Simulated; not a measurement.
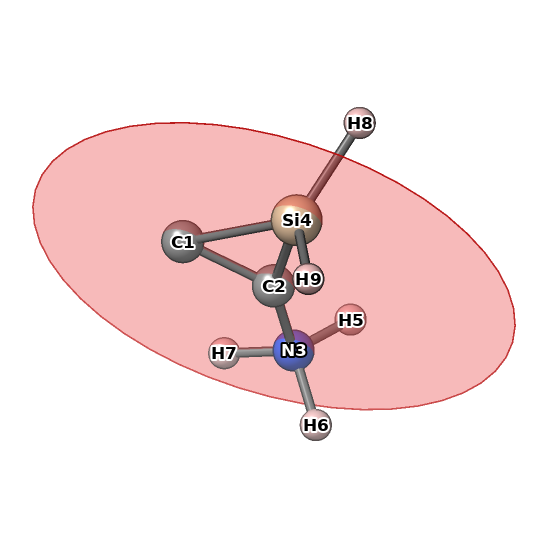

A disc through the centre of mass is drawn in. Distant atoms are faded towards the background colour. Computed geometry: PBE-D4/def2-SVP optimisation. No frequency run is at hand to confirm it as a minimum.

Q: Is the plane of the disc a mirror plane of the structure?

A: Yes. The reflection leaves C1, C2, N3, Si4, H7 in place and moves H5 ↔ H6; H8 ↔ H9. The point group is Cs.

Cost: the calculation behind this (9 atoms in its input) took 8 s of wall time on 2 threads of Arm Neoverse V2. The host was shared, so the time is rough. The program was a development build.
